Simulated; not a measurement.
# AlFH₃N: what the fields show

Input file:

```
crystal:
  periodic: [false, false, false]
  atoms:
    - { symbol: Al, position_ang: [0.0, 0.0, 0.0] }
    - { symbol: F, position_ang: [0.0, 0.0, 1.69] }
    - { symbol: "N", position_ang: [1.6627, 0.0, -0.96] }
    - { symbol: H, position_ang: [2.1293, -0.9179, -1.2118] }
    - { symbol: H, position_ang: [2.1141, 0.9179, -1.2382] }
    - { symbol: H, position_ang: [-1.351, 0.0, -0.78] }
basis:
  gaussian: { orbitals: def2-SVPD }
hamiltonian:
  xc: pbe0
relax:
  f_tol: 0.02
  max_steps: 40
output:
  orbitals: {}
```

Run with:

```sh
dft run input.yaml --threads 1 --pin off --max-ram 2048MiB --backend cpu --events-out ev --progress --plain --runs-dir out
```

The fields are those of the run's last geometry, not of the input's.

Theory: RKS PBE0/def2-SVPD.

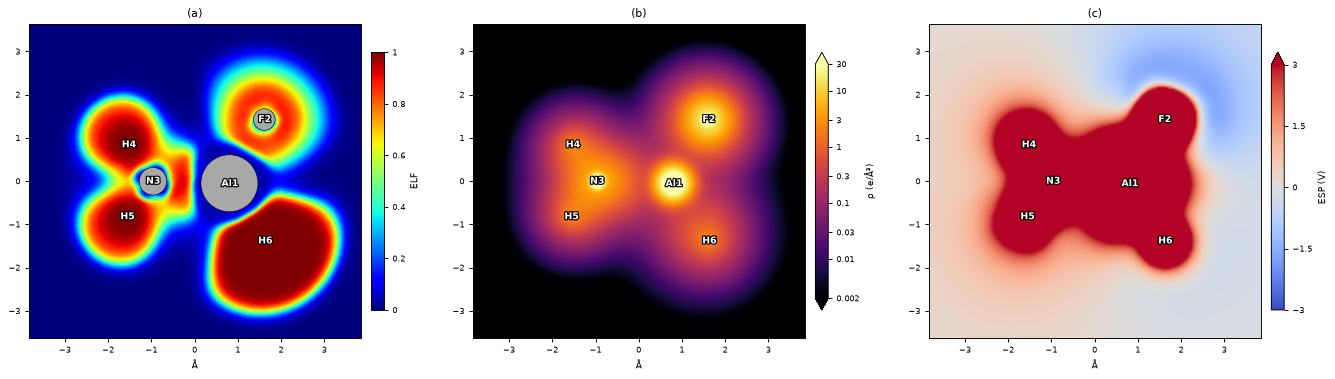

Figure 1. (a) ELF; (b) total electron density; (c) molecular electrostatic potential on the molecular plane. Grey discs cover the atomic cores in the ELF map.

**Interpret the plot.**

The section cuts through Al, F, N and H sites. Al–F (1.68 Å): ρ at the midpoint is about 0.76 e/Å³; the ELF peaks at about 0.85 in the valence shell of F, 0.6 Å from its nucleus, and is about 0.30 at the midpoint. Al–N (1.77 Å): ρ is about 0.85 e/Å³ halfway; the ELF peaks at about 0.90 in the valence shell of N, 0.7 Å from its nucleus, and is about 0.65 at the midpoint. N–H (1.01 Å): the density is about 2.8 e/Å³ at the midpoint; the ELF climbs to about 1 towards the hydrogen, as it does in any bond to H: a covalent bond by its length. Al–H (1.57 Å): ρ at the midpoint is about 0.56 e/Å³; the ELF climbs to about 1 towards the hydrogen. The ELF also peaks beside F2, away from the bonds: lone-pair regions. In this plane, outside the dense part of the molecule, the potential is most negative (−1.7 V) near F2.

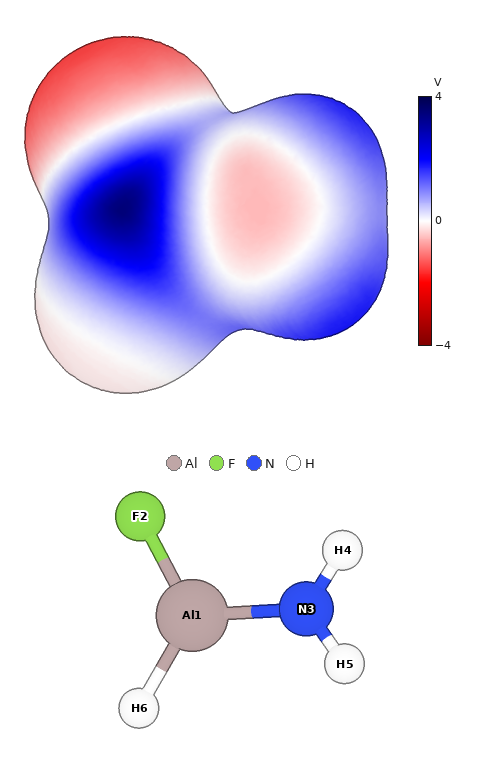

Figure 2. The molecular electrostatic potential painted on the density surface at 0.002 e/bohr³, seen at a tilt; the colour scale runs from red (negative) to blue (positive). The bare structure is drawn below in the same view.

**Which sites attract a positive test charge, and which a negative one?**

A positive charge is drawn to the negative regions and a negative charge to the positive ones. The most negative region (about −1.5 V, or −35 kcal/mol for a unit charge) lies over F2, the most positive (about +3.4 V, or +78 kcal/mol for a unit charge) over Al1.

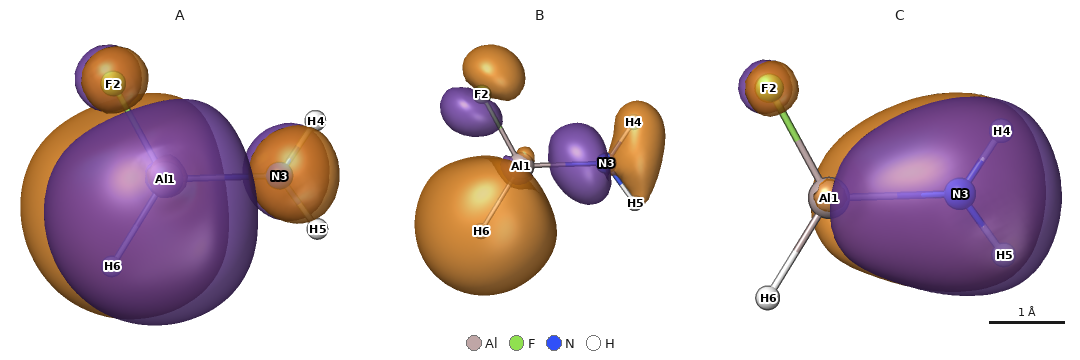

Figure 3. Three frontier orbitals at ±0.08 Å⁻³ᐟ² (orange and purple are the two phases), in no order.

**Which picture is the HOMO−1, the HOMO and the LUMO?**

B is the HOMO−1 (−9.42 eV). By Hirshfeld shares it lies mainly on H6 (about 45 %), Al1 (about 35 %), N3 (about 10 %) and F2 (about 10 %); it is symmetric in the molecular plane (an in-plane orbital: σ, lone-pair or in-plane π type). C is the HOMO (−7.87 eV). Its weight (Hirshfeld) is mainly on N3 (about 70 %); it changes sign across the molecular plane (π type). A is the LUMO (−0.29 eV). By Hirshfeld shares it lies mainly on Al1 (about 75 %), H6 (about 10 %) and N3 (about 10 %); it changes sign across the molecular plane (π type).

**What is the HOMO–LUMO gap?**

7.58 eV between the orbital energies.

The PBE0/def2-SVPD relaxation behind this (6 atoms in its input) needed 34 s of wall time on one thread of Arm Neoverse V1, with a peak memory of 0.15 GiB. The host was shared, so the time is rough. The program was a development build.
